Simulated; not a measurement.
# GeH5NOSi: atomisation energy from a Python script

How much energy holds GeH5NOSi together? A script is to give an atomisation energy; the system is GeH5NOSi. SMILES: [NH]1[SiH2][O][GeH2]1.

Computed with an electronic-structure code through its Python package. Level of theory: PBE+D4/6-31G*.

## Step 1: Starting point

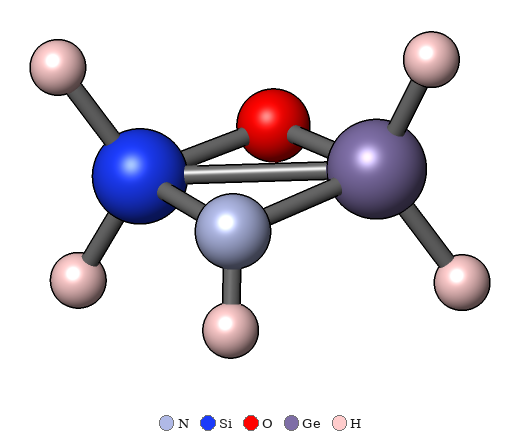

The structure that the script starts from, seen from a chosen angle (nitrogen light blue, silicon blue, oxygen red, germanium purple, hydrogen pink).

The script reads geh5nosi.xyz:

```xyz
9

N     0.11870   -0.40370    1.07650
Si   -0.76510    0.97880    0.22530
O    -0.02010    0.64270   -1.29190
Ge    0.98570   -0.71500   -0.55080
H    -0.63900   -1.11740    1.18920
H    -2.21240    0.76900    0.14710
H    -0.31520    2.28890    0.76200
H     0.49940   -2.07110   -1.13980
H     2.43650   -0.41840   -0.43470
```

## Step 2: Script

Contents of geh5nosi_tae.py:

```python
'''Energy to split GeH5NOSi into its atoms.'''

from collections import Counter

import dft as az


def energy_of(molecule, charge=0, unpaired=0):
    calc = (
        molecule.calculation()
        .basis(gaussian='6-31G*')
        .functional('PBE', dispersion='d4')
        .accuracy('medium')
    )
    if charge:
        calc = calc.charge(charge)
    if unpaired:
        calc = calc.spin('collinear', total=unpaired)
    report = calc.run(threads=1, backend='cpu').report
    if report['published_state_doubts']:
        print('  doubts:', report['published_state_doubts'])
    return report['free_energy_ev']

geh5nosi = az.Crystal.molecule_from_extxyz('geh5nosi.xyz')

# unpaired electrons of the ground-state atoms
unpaired = {'N': 3, 'Si': 2, 'O': 2, 'Ge': 2, 'H': 1}
counts = Counter(site.symbol for site in geh5nosi.cartesian_sites)
atom_energy = {s: energy_of(az.Crystal.molecule().atom(s, (0, 0, 0)), 0, unpaired[s]) for s in counts}
whole = energy_of(geh5nosi, 0, 0)
for s, e in atom_energy.items():
    print(f'{s:2s} x{counts[s]}  {e:14.5f} eV')
print(f'GeH5NOSi: {whole:.5f} eV')
split = sum(counts[s] * e for s, e in atom_energy.items()) - whole
print(f'atomisation energy (no zero-point term): {96.485332 * split:.1f} kJ/mol, {split / sum(counts.values()):.3f} eV an atom')
```

## Step 3: The calls as engine input

The engine receives this input (first run):

```yaml
crystal:
  periodic: [false, false, false]
  atoms:
    - { symbol: "N", position_ang: [0.0, 0.0, 0.0] }
accuracy: medium
basis:
  gaussian:
    orbitals: "6-31G*"
hamiltonian:
  xc: pbe
  dispersion: d4
magnetization:
  spin_polarized: true
  initial_magnetization: 3.0
```

## Step 4: The run

On the command line:

```console
$ python geh5nosi_tae.py
```

Log:

```text
N  x1     -1483.36869 eV
Si x1     -7869.58850 eV
O  x1     -2040.14094 eV
Ge x1    -56499.84710 eV
H  x5       -13.53580 eV
GeH5NOSi: -67990.69016 eV
atomisation energy (no zero-point term): 2900.9 kJ/mol, 3.341 eV an atom
```

It took 4.8 s on 1 thread of Arm Neoverse V1, shared host; peak memory 0.2 GiB.

## Step 5: What changed from run to run

The engine's inputs for some of the other runs:

Run 3, against run 1:

```diff
@@ -4 +4 @@
-    - { symbol: "N", position_ang: [0.0, 0.0, 0.0] }
+    - { symbol: O, position_ang: [0.0, 0.0, 0.0] }
@@ -14 +14 @@
-  initial_magnetization: 3.0
+  initial_magnetization: 2.0
```

Run 4, against run 1:

```diff
@@ -4 +4 @@
-    - { symbol: "N", position_ang: [0.0, 0.0, 0.0] }
+    - { symbol: Ge, position_ang: [0.0, 0.0, 0.0] }
@@ -14 +14 @@
-  initial_magnetization: 3.0
+  initial_magnetization: 2.0
```

Run 5, against run 1:

```diff
@@ -4 +4 @@
-    - { symbol: "N", position_ang: [0.0, 0.0, 0.0] }
+    - { symbol: H, position_ang: [0.0, 0.0, 0.0] }
@@ -14 +14 @@
-  initial_magnetization: 3.0
+  initial_magnetization: 1.0
```

## Step 6: Run by run

One row for each of the 6 runs:

```
run    system  unpaired or total moment  energy (eV)  <S²>  SCF cycles  CPU time (s)
  1         N                         3   -1483.3687  3.75          11          0.11
  2        Si                         2   -7869.5885  2.00          32          0.43
  3         O                         2   -2040.1409  2.00          26          0.23
  4        Ge                         2  -56499.8471  2.00          21          0.61
  5         H                         1     -13.5358  0.75           8          0.04
  6  GeH5NOSi                   not set  -67990.6902  0.00          18           2.9
```

Totals carry meaning only in balanced differences at one level of theory.

## Step 7: What came out

```
                         quantity          value
atomisation energy, no zero point  2900.9 kJ/mol
                    runs compared              6
```

**Reading.** Zero-point motion and spin-orbit terms of the atoms are left out, and both would lower it. 2900.9 kJ/mol from the electronic energies, without the zero-point term. These settings explore the input space; basis and method may be short of convergence. The geometry is a force-field or estimated start, not a minimum of this method, and the basis set is short of its limit. All parts are taken at fixed geometry, without zero-point energy.
